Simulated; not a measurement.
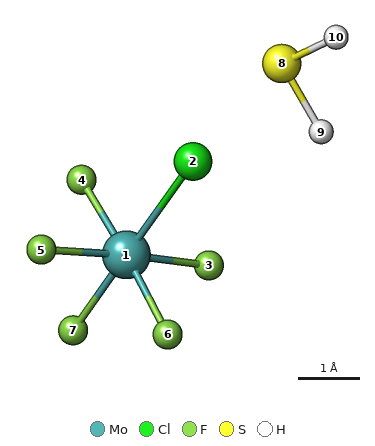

Figure 1. The input geometry (ball-and-stick view, seen at a tilt; atoms are numbered from 1 in the order of the input). Sticks mark near contacts.

**Nudged elastic band, with input and output: MoH2SClF5 (part 1 of 2)**

MoH2SClF5, computed with RHF/def2-SVP.

The run did not end well. It belongs to a series of runs on one base structure; here: band between the two ends.

Input file:
```yaml
crystal:
  periodic: [false, false, false]
  atoms:
    - { symbol: Mo, position_ang: [-0.434033, -0.383923, -0.207156] }
    - { symbol: Cl, position_ang: [-0.625596, -0.21025, 2.026458] }
    - { symbol: F, position_ang: [1.356955, -0.278524, -0.117456] }
    - { symbol: F, position_ang: [-0.550004, 1.391356, -0.419302] }
    - { symbol: F, position_ang: [-2.214889, -0.521137, -0.397642] }
    - { symbol: F, position_ang: [-0.322478, -2.175077, -0.101128] }
    - { symbol: F, position_ang: [-0.281685, -0.537241, -1.999836] }
    - { symbol: S, position_ang: [2.5637, 2.714093, 1.941345] }
    - { symbol: H, position_ang: [3.416638, 1.793269, 1.487119] }
    - { symbol: H, position_ang: [2.611693, 2.275335, 3.201298] }
basis:
  gaussian: { orbitals: def2-SVP }
hamiltonian:
  xc: hf
neb:
  order_check: false
  images: 5
  f_tol: 0.03
  max_iterations: 60
  final_atoms:
    - { symbol: Mo, position_ang: [-0.37324595, 0.01228647, -0.18829034] }
    - { symbol: Cl, position_ang: [0.6464847, 0.92742594, 3.3857284] }
    - { symbol: F, position_ang: [2.92689627, 1.01058095, -1.0174569] }
    - { symbol: F, position_ang: [-0.84741647, 1.60065492, 0.58923846] }
    - { symbol: F, position_ang: [-2.18745197, -0.40606441, -0.36457406] }
    - { symbol: F, position_ang: [0.3509167, -1.50859949, 0.5784667] }
    - { symbol: F, position_ang: [0.31768106, -0.35559277, -1.85184363] }
    - { symbol: S, position_ang: [2.17310599, 1.0429741, 0.38784711] }
    - { symbol: H, position_ang: [2.68082911, -0.09599707, 0.86955376] }
    - { symbol: H, position_ang: [-0.16749844, 1.84023237, 3.02503052] }
  initial_path:
    images:
      - { positions_ang: [[-0.434033, -0.383923, -0.207156], [-0.625596, -0.21025, 2.026458], [1.356955, -0.278524, -0.117456], [-0.550004, 1.391356, -0.419302], [-2.214889, -0.521137, -0.397642], [-0.322478, -2.175077, -0.101128], [-0.281685, -0.537241, -1.999836], [2.5637, 2.714093, 1.941345], [3.416638, 1.793269, 1.487119], [2.611693, 2.275335, 3.201298]] }
      - { positions_ang: [[-0.28669336, -0.27117322, -0.12845885], [-0.41012898, -0.10199159, 2.24566404], [1.49709865, -0.18601054, -0.07240523], [-0.37910246, 1.50108672, -0.30533852], [-2.0637307, -0.37754591, -0.25170314], [-0.19722826, -2.0540165, -0.02232451], [-0.18797137, -0.40891806, -1.91250103], [2.27585588, 2.42666604, 1.54099787], [3.18843646, 1.62717228, 1.49313382], [2.08376513, 1.91263178, 2.82663556]] }
      - { positions_ang: [[-0.13935372, -0.15842345, -0.0497617], [-0.19466196, 0.00626682, 2.46487008], [1.6372423, -0.09349707, -0.02735446], [-0.20820092, 1.61081744, -0.19137505], [-1.91257241, -0.23395482, -0.10576428], [-0.07197852, -1.932956, 0.05647897], [-0.09425773, -0.28059513, -1.82516606], [1.98801177, 2.13923908, 1.14065074], [2.96023493, 1.46107556, 1.49914863], [1.55583726, 1.54992855, 2.45197312]] }
      - { positions_ang: [[0.00798592, -0.04567367, 0.02893545], [0.02080506, 0.11452523, 2.68407612], [1.77738596, -0.00098361, 0.01769632], [-0.03729938, 1.72054816, -0.07741157], [-1.76141411, -0.09036373, 0.04017458], [0.05327122, -1.8118955, 0.13528246], [-0.0005441, -0.15227219, -1.73783109], [1.70016765, 1.85181213, 0.74030361], [2.73203339, 1.29497885, 1.50516345], [1.02790939, 1.18722533, 2.07731068]] }
      - { positions_ang: [[-0.11909137, -0.02635362, -0.04347315], [0.22936494, 0.38549214, 2.91796021], [2.16055606, 0.33620458, -0.32735476], [-0.30733841, 1.68058375, 0.14480511], [-1.90342673, -0.19559729, -0.09474164], [0.15248638, -1.71079683, 0.28301054], [0.10553095, -0.22004572, -1.77583527], [1.85781376, 1.58219945, 0.62281811], [2.71496529, 0.83132021, 1.29329355], [0.62944012, 1.40489434, 2.3932173]] }
      - { positions_ang: [[-0.24616866, -0.00703358, -0.11588175], [0.43792482, 0.65645904, 3.1518443], [2.54372617, 0.67339276, -0.67240583], [-0.57737744, 1.64061933, 0.36702178], [-2.04543935, -0.30083085, -0.22965785], [0.25170154, -1.60969816, 0.43073862], [0.21160601, -0.28781924, -1.81383945], [2.01545987, 1.31258677, 0.50533261], [2.6978972, 0.36766157, 1.08142365], [0.23097084, 1.62256335, 2.70912391]] }
      - { positions_ang: [[-0.37324595, 0.01228647, -0.18829034], [0.6464847, 0.92742594, 3.3857284], [2.92689627, 1.01058095, -1.0174569], [-0.84741647, 1.60065492, 0.58923846], [-2.18745197, -0.40606441, -0.36457406], [0.3509167, -1.50859949, 0.5784667], [0.31768106, -0.35559277, -1.85184363], [2.17310599, 1.0429741, 0.38784711], [2.68082911, -0.09599707, 0.86955376], [-0.16749844, 1.84023237, 3.02503052]] }
```

Machine: 4 threads of Arm Neoverse V2, 24 GiB of memory available, shared host.

Launch command:
```bash
dft run input.yaml --threads 4 --pin off --max-ram 5120MiB --backend cpu --events-out ev --progress --plain --runs-dir out
```

What the program printed:
```
Engine: dft, aarch64-unknown-linux-gnu
Functional definition: HF
  exchange = exact_x
  correlation = 0
1518 factors; integrals over basis functions are off by at most 2.6e-4 eV
mean field evaluation 1: about -38689.1309 eV, gradient 8.0e1 eV
mean field evaluation 2: about -38689.3904 eV, gradient 8.0e1 eV
mean field evaluation 4: about -38701.9332 eV, gradient 9.8e0 eV
mean field evaluation 8: about -38702.2127 eV, gradient 6.8e-1 eV
mean field -38702.21445603 eV, -1422.2801479561 hartree, gradient 8.2e-5 eV, S^2 0.000000; 0 other end points of the search recorded, 0 dependent functions left out
the calculation of the forces begins
reference -38702.21445603 eV, -1422.2801479561 hartree; 47, 47 occupied and 100, 100 virtual orbitals, 1518 factors
1513 factors; integrals over basis functions are off by at most 8.5e-4 eV
mean field evaluation 16: about -38695.7835 eV, gradient 6.3e1 eV
mean field -38702.71212546 eV, -1422.2984369702 hartree, gradient 2.5e-5 eV, S^2 0.000000; 0 other end points of the search recorded, 0 dependent functions left out
[... from here on the field's lines of each further geometry are left out, up to the last ...]
WARN: NEB end point (image 6): max|allowed force component| = 3.229e-2 eV/Å (the criterion of neb.relax_end_points is 1.000e-2). That is over neb.f_tol: it is no minimum, so the barrier can be far off. Relax it first
NEB iter   1: max|band force component| = 1.107e1 eV/Å  barrier→ = 7.0026 eV  barrier← = 7.5003 eV  Δτ_max = 0.2000 Å  (1010 SCF iters)
NEB iter   2: max|band force component| = 4.408e0 eV/Å  barrier→ = 4.2574 eV  barrier← = 4.7550 eV  Δτ_max = 0.1973 Å  (352 SCF iters)
NEB iter   3: max|band force component| = 2.340e0 eV/Å  barrier→ = 2.5865 eV  barrier← = 3.0842 eV  Δτ_max = 0.2000 Å  (344 SCF iters)
NEB iter   4: max|band force component| = 2.475e0 eV/Å  barrier→ = 1.3014 eV  barrier← = 1.7990 eV  Δτ_max = 0.1006 Å  (341 SCF iters)
NEB iter   5: max|band force component| = 2.523e0 eV/Å  barrier→ = 0.7629 eV  barrier← = 1.2606 eV  Δτ_max = 0.1014 Å  (336 SCF iters)
NEB iter   6: max|band force component| = 1.367e0 eV/Å  barrier→ = 0.7501 eV  barrier← = 1.2477 eV  Δτ_max = 0.2000 Å  (307 SCF iters)
NEB iter   7: max|band force component| = 2.477e0 eV/Å  barrier→ = 1.2062 eV  barrier← = 1.7039 eV  Δτ_max = 0.1021 Å  (340 SCF iters)
NEB iter   8: max|band force component| = 9.941e-1 eV/Å  barrier→ = 1.1925 eV  barrier← = 1.6901 eV  Δτ_max = 0.2000 Å  (333 SCF iters)
NEB iter   9: max|band force component| = 9.628e-1 eV/Å  barrier→ = 1.3056 eV  barrier← = 1.8033 eV  Δτ_max = 0.1033 Å  (322 SCF iters)
NEB iter  10: max|band force component| = 8.922e-1 eV/Å  barrier→ = 1.3357 eV  barrier← = 1.8333 eV  Δτ_max = 0.1029 Å  (339 SCF iters)
NEB iter  11: max|band force component| = 1.087e0 eV/Å  barrier→ = 1.5413 eV  barrier← = 2.0390 eV  Δτ_max = 0.2000 Å  (351 SCF iters)
NEB iter  12: max|band force component| = 9.639e-1 eV/Å  barrier→ = 1.4623 eV  barrier← = 1.9599 eV  Δτ_max = 0.2000 Å  (340 SCF iters)
NEB iter  13: max|band force component| = 7.161e-1 eV/Å  barrier→ = 1.0560 eV  barrier← = 1.5537 eV  Δτ_max = 0.2000 Å  (350 SCF iters)
NEB iter  14: max|band force component| = 2.778e0 eV/Å  barrier→ = 0.7812 eV  barrier← = 1.2789 eV  Δτ_max = 0.1004 Å  (337 SCF iters)
NEB iter  15: max|band force component| = 6.773e-1 eV/Å  barrier→ = 0.6564 eV  barrier← = 1.1541 eV  Δτ_max = 0.1998 Å  (316 SCF iters)
NEB iter  16: max|band force component| = 4.023e-1 eV/Å  barrier→ = 0.5259 eV  barrier← = 1.0236 eV  CI = image 2  Δτ_max = 0.1989 Å  (344 SCF iters)
NEB iter  17: max|band force component| = 6.838e-1 eV/Å  barrier→ = 0.5141 eV  barrier← = 1.0118 eV  CI = image 2  Δτ_max = 0.0996 Å  (318 SCF iters)
NEB iter  18: max|band force component| = 6.072e-1 eV/Å  barrier→ = 0.4540 eV  barrier← = 0.9517 eV  CI = image 2  Δτ_max = 0.1007 Å  (307 SCF iters)
NEB iter  19: max|band force component| = 5.334e-1 eV/Å  barrier→ = 0.3993 eV  barrier← = 0.8970 eV  CI = image 2  Δτ_max = 0.1991 Å  (301 SCF iters)
NEB iter  20: max|band force component| = 3.105e-1 eV/Å  barrier→ = 0.3271 eV  barrier← = 0.8247 eV  CI = image 2  Δτ_max = 0.1992 Å  (305 SCF iters)
NEB iter  21: max|band force component| = 2.301e-1 eV/Å  barrier→ = 0.2959 eV  barrier← = 0.7935 eV  CI = image 2  Δτ_max = 0.1218 Å  (329 SCF iters)
NEB iter  22: max|band force component| = 1.589e-1 eV/Å  barrier→ = 0.2880 eV  barrier← = 0.7857 eV  CI = image 2  Δτ_max = 0.1977 Å  (301 SCF iters)
NEB iter  23: max|band force component| = 3.330e-1 eV/Å  barrier→ = 0.3172 eV  barrier← = 0.8149 eV  CI = image 2  Δτ_max = 0.1010 Å  (337 SCF iters)
NEB iter  24: max|band force component| = 3.410e-1 eV/Å  barrier→ = 0.3053 eV  barrier← = 0.8030 eV  CI = image 2  Δτ_max = 0.0505 Å  (352 SCF iters)
NEB iter  25: max|band force component| = 3.653e-1 eV/Å  barrier→ = 0.3116 eV  barrier← = 0.8093 eV  CI = image 2  Δτ_max = 0.0504 Å  (343 SCF iters)
NEB iter  26: max|band force component| = 6.474e-1 eV/Å  barrier→ = 0.3149 eV  barrier← = 0.8125 eV  CI = image 2  Δτ_max = 0.0252 Å  (331 SCF iters)
NEB iter  27: max|band force component| = 2.799e-1 eV/Å  barrier→ = 0.3139 eV  barrier← = 0.8115 eV  CI = image 2  Δτ_max = 0.0502 Å  (331 SCF iters)
NEB iter  28: max|band force component| = 1.822e-1 eV/Å  barrier→ = 0.3115 eV  barrier← = 0.8092 eV  CI = image 2  Δτ_max = 0.1011 Å  (347 SCF iters)
NEB iter  29: max|band force component| = 1.547e-1 eV/Å  barrier→ = 0.3126 eV  barrier← = 0.8103 eV  CI = image 2  Δτ_max = 0.1020 Å  (348 SCF iters)
NEB iter  30: max|band force component| = 3.093e-1 eV/Å  barrier→ = 0.3154 eV  barrier← = 0.8131 eV  CI = image 2  Δτ_max = 0.0502 Å  (328 SCF iters)
NEB iter  31: max|band force component| = 1.518e-1 eV/Å  barrier→ = 0.3148 eV  barrier← = 0.8124 eV  CI = image 2  Δτ_max = 0.0985 Å  (351 SCF iters)
NEB iter  32: max|band force component| = 1.746e-1 eV/Å  barrier→ = 0.3172 eV  barrier← = 0.8149 eV  CI = image 2  Δτ_max = 0.0502 Å  (333 SCF iters)
NEB iter  33: max|band force component| = 4.441e-1 eV/Å  barrier→ = 0.3195 eV  barrier← = 0.8172 eV  CI = image 2  Δτ_max = 0.0250 Å  (340 SCF iters)
NEB iter  34: max|band force component| = 1.387e-1 eV/Å  barrier→ = 0.3204 eV  barrier← = 0.8180 eV  CI = image 2  Δτ_max = 0.0501 Å  (333 SCF iters)
NEB iter  35: max|band force component| = 1.011e-1 eV/Å  barrier→ = 0.3211 eV  barrier← = 0.8188 eV  CI = image 2  Δτ_max = 0.0499 Å  (333 SCF iters)
NEB iter  36: max|band force component| = 5.636e-2 eV/Å  barrier→ = 0.3218 eV  barrier← = 0.8195 eV  CI = image 2  Δτ_max = 0.0499 Å  (346 SCF iters)
NEB iter  37: max|band force component| = 4.102e-2 eV/Å  barrier→ = 0.3222 eV  barrier← = 0.8199 eV  CI = image 2  Δτ_max = 0.0504 Å  (335 SCF iters)
NEB iter  38: max|band force component| = 3.437e-1 eV/Å  barrier→ = 0.3224 eV  barrier← = 0.8201 eV  CI = image 2  Δτ_max = 0.0251 Å  (334 SCF iters)
NEB iter  39: max|band force component| = 3.928e-1 eV/Å  barrier→ = 0.3220 eV  barrier← = 0.8196 eV  CI = image 2  Δτ_max = 0.0125 Å  (329 SCF iters)
NEB iter  40: max|band force component| = 6.875e-2 eV/Å  barrier→ = 0.3219 eV  barrier← = 0.8196 eV  CI = image 2  Δτ_max = 0.0250 Å  (334 SCF iters)
NEB iter  41: max|band force component| = 3.865e-2 eV/Å  barrier→ = 0.3218 eV  barrier← = 0.8195 eV  CI = image 2  Δτ_max = 0.0250 Å  (331 SCF iters)
NEB iter  42: max|band force component| = 3.210e-2 eV/Å  barrier→ = 0.3218 eV  barrier← = 0.8195 eV  CI = image 2  Δτ_max = 0.0251 Å  (330 SCF iters)
NEB iter  43: max|band force component| = 4.474e-1 eV/Å  barrier→ = 0.3218 eV  barrier← = 0.8194 eV  CI = image 2  Δτ_max = 0.0125 Å  (327 SCF iters)
NEB iter  44: max|band force component| = 3.346e-2 eV/Å  barrier→ = 0.3216 eV  barrier← = 0.8192 eV  CI = image 2  Δτ_max = 0.0250 Å  (318 SCF iters)
NEB iter  45: max|band force component| = 5.752e-2 eV/Å  barrier→ = 0.3216 eV  barrier← = 0.8193 eV  CI = image 2  Δτ_max = 0.0125 Å  (328 SCF iters)
NEB iter  46: max|band force component| = 7.931e-2 eV/Å  barrier→ = 0.3217 eV  barrier← = 0.8193 eV  CI = image 2  Δτ_max = 0.0063 Å  (351 SCF iters)
NEB iter  47: max|band force component| = 7.332e-2 eV/Å  barrier→ = 0.3217 eV  barrier← = 0.8193 eV  CI = image 2  Δτ_max = 0.0125 Å  (349 SCF iters)
NEB iter  48: max|band force component| = 7.588e-2 eV/Å  barrier→ = 0.3217 eV  barrier← = 0.8193 eV  CI = image 2  Δτ_max = 0.0250 Å  (332 SCF iters)
NEB iter  49: max|band force component| = 8.919e-2 eV/Å  barrier→ = 0.3217 eV  barrier← = 0.8194 eV  CI = image 2  Δτ_max = 0.0501 Å  (341 SCF iters)
NEB iter  50: max|band force component| = 3.882e-2 eV/Å  barrier→ = 0.3212 eV  barrier← = 0.8189 eV  CI = image 2  Δτ_max = 0.0250 Å  (352 SCF iters)
NEB iter  51: max|band force component| = 4.662e-2 eV/Å  barrier→ = 0.3210 eV  barrier← = 0.8187 eV  CI = image 2  Δτ_max = 0.0125 Å  (350 SCF iters)
NEB iter  52: max|band force component| = 4.250e-2 eV/Å  barrier→ = 0.3210 eV  barrier← = 0.8187 eV  CI = image 2  Δτ_max = 0.0125 Å  (338 SCF iters)
NEB iter  53: max|band force component| = 4.458e-2 eV/Å  barrier→ = 0.3209 eV  barrier← = 0.8185 eV  CI = image 2  Δτ_max = 0.0063 Å  (335 SCF iters)
NEB iter  54: max|band force component| = 5.505e-2 eV/Å  barrier→ = 0.3208 eV  barrier← = 0.8185 eV  CI = image 2  Δτ_max = 0.0031 Å  (335 SCF iters)
NEB iter  55: max|band force component| = 4.004e-2 eV/Å  barrier→ = 0.3208 eV  barrier← = 0.8184 eV  CI = image 2  Δτ_max = 0.0031 Å  (335 SCF iters)
NEB iter  56: max|band force component| = 3.725e-2 eV/Å  barrier→ = 0.3208 eV  barrier← = 0.8184 eV  CI = image 2  Δτ_max = 0.0063 Å  (339 SCF iters)
NEB iter  57: max|band force component| = 3.388e-2 eV/Å  barrier→ = 0.3205 eV  barrier← = 0.8182 eV  CI = image 2  Δτ_max = 0.0125 Å  (349 SCF iters)
NEB iter  58: max|band force component| = 5.759e-2 eV/Å  barrier→ = 0.3206 eV  barrier← = 0.8183 eV  CI = image 2  Δτ_max = 0.0063 Å  (336 SCF iters)
NEB iter  59: max|band force component| = 3.352e-2 eV/Å  barrier→ = 0.3206 eV  barrier← = 0.8183 eV  CI = image 2  Δτ_max = 0.0126 Å  (348 SCF iters)
the calculation of the forces begins
reference -38703.05015590 eV, -1422.3108593597 hartree; 47, 47 occupied and 100, 100 virtual orbitals, 1516 factors
these checks for a lower state are left out or cut short: starts, cluster_reference, orbital_swaps, neighbouring_geometries, increment
1511 factors; integrals over basis functions are off by at most 1.1e-3 eV
mean field -38702.82967049 eV, -1422.3027566704 hartree, gradient 2.2e-5 eV, S^2 0.000000; 0 other end points of the search recorded, 0 dependent functions left out
the calculation of the forces begins
reference -38702.82967049 eV, -1422.3027566704 hartree; 47, 47 occupied and 100, 100 virtual orbitals, 1511 factors
NEB iter  60: max|band force component| = 1.842e-1 eV/Å  barrier→ = 0.3206 eV  barrier← = 0.8182 eV  CI = image 2  Δτ_max = 0.0063 Å  (339 SCF iters)
```

The run behind this (10 atoms in its input) lasted 12 min of wall time on 4 threads of Arm Neoverse V2. The machine was shared, so the time is rough. The program was a development build.
